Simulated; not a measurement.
```xyz
7
charge 1, multiplicity 1
C    -0.7034    0.4027   -0.2532
Si    0.7993   -0.4298    0.2805
F     0.7686   -1.9385    0.6090
H    -1.5525   -0.2817   -0.3069
H    -0.5238    0.8632   -1.2343
H    -0.9206    1.2219    0.4460
H     2.1324    0.1622    0.4589
```

What structure does this define?

The species is CH4FSi(+). SMILES: `C[SiH+]F`. It has no ring. Among its groups: Si–H bond. The point group is Cs. Coordination: 1 C tetrahedral; 1 Si trigonal planar.

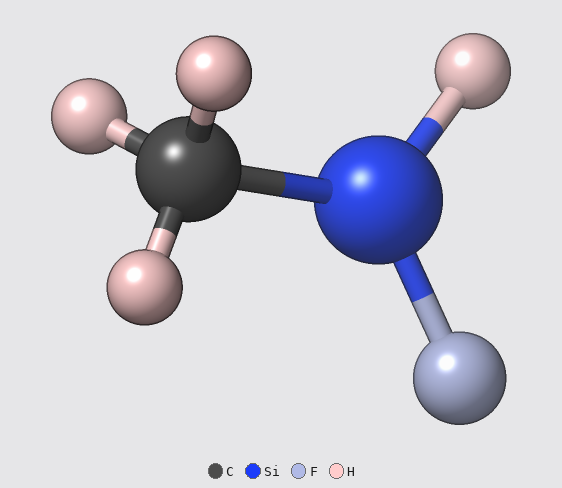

Figure made from data computed with an electronic-structure code.

Run time: the B3LYP-D4/def2-TZVPP run behind this (7 atoms in its input) took 2.9 s on 2 threads of Intel Xeon Platinum 8259CL. The host was shared, and the program was a development build.
